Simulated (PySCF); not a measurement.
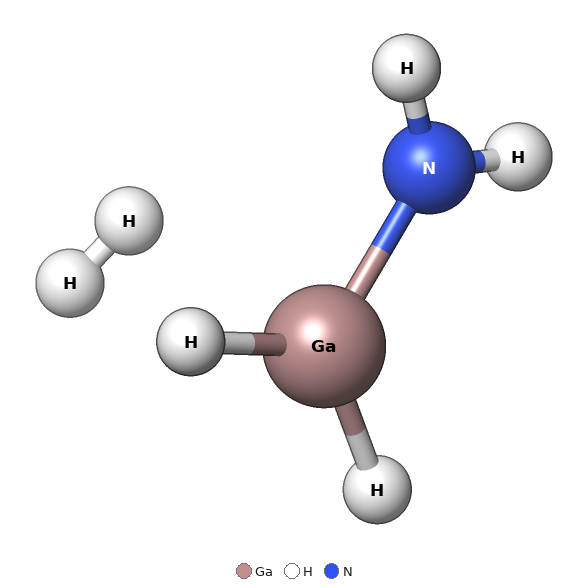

The computed structure is the end point of a PBE0-D4/def2-TZVP optimisation. No frequency run is at hand to confirm it as a minimum. Level of theory: RKS PBE0-D4/def2-TZVPP, density fitting (PySCF 2.14.0).

What does the calculation give?

The species is GaH6N.
- dispersion correction: −8.2 kJ/mol

Cost: the PBE0-D4/def2-TZVPP run behind this (8 atoms in its input) took 6.9 s of wall time on 4 threads of Arm Neoverse V1. The host was shared, so the time is rough.
